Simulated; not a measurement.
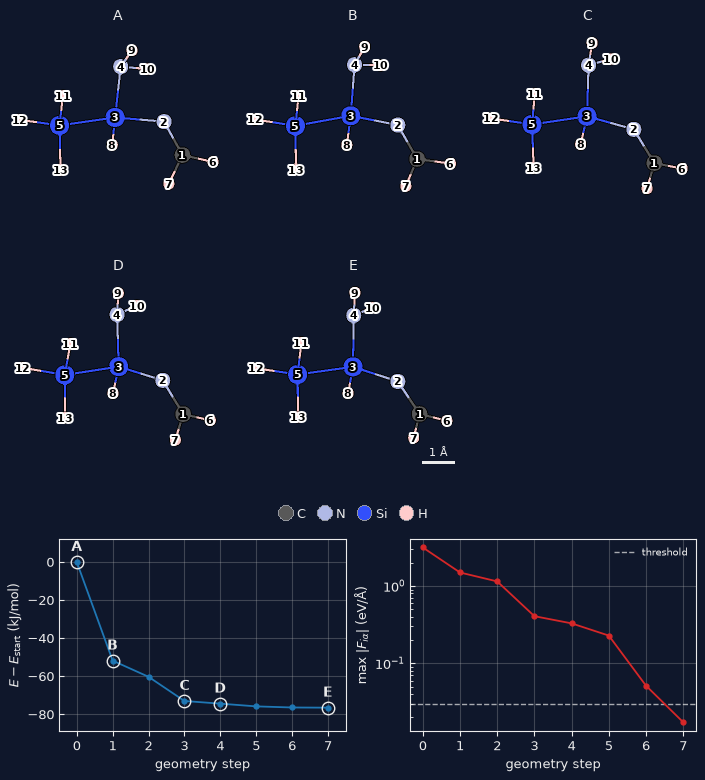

Frames of a relaxation of CH₈N₂Si₂ (coarse preliminary run), marked on the history of the run. Style: ball-and-stick. Shown at a tilt.

The start comes from a force field.

Method: RKS PBE-D4/def2-SVP. (force threshold 0.03 eV/Å; at most 200 steps)

### What happens along the run?

The energy falls by 76.5 kJ/mol in 7 geometry steps. The largest force component goes from 3.1 to 0.017 eV/Å. The largest move after the best rigid fit is that of H10, 0.52 Å. By element the largest moves are H 0.52 Å, N 0.36 Å, C 0.31 Å, Si 0.10 Å. Among the contacts that change: Si3–H8 1.410 → 1.515 Å, N4–H10 1.084 → 1.024 Å, Si5–H12 1.455 → 1.506 Å, C1–N2 1.233 → 1.273 Å. Among the angles between lasting bonds that change: N2–Si3–N4 96.2° → 113.6°, Si3–N4–H10 101.5° → 118.2°, Si3–N4–H9 107.3° → 118.0°. Cost: 12 s on 4 threads of Arm Neoverse V1, with other jobs on the host. From step 0 to 1: N2 moves most (0.19 Å), energy −51.8 kJ/mol. From step 1 to 3: H6 moves most (0.37 Å), energy −21.2 kJ/mol. From step 3 to 4: H11 moves most (0.20 Å), energy −1.39 kJ/mol. From step 4 to 7: H7 moves most (0.18 Å), energy −2.11 kJ/mol.

```csv
step,"E − E(0), kJ/mol","largest force component, eV/Å"
0,0.00,3.1433
1,-51.76,1.4934
2,-60.25,1.1450
3,-72.95,0.4069
4,-74.34,0.3286
5,-75.78,0.2284
6,-76.36,0.0514
7,-76.45,0.0173
```
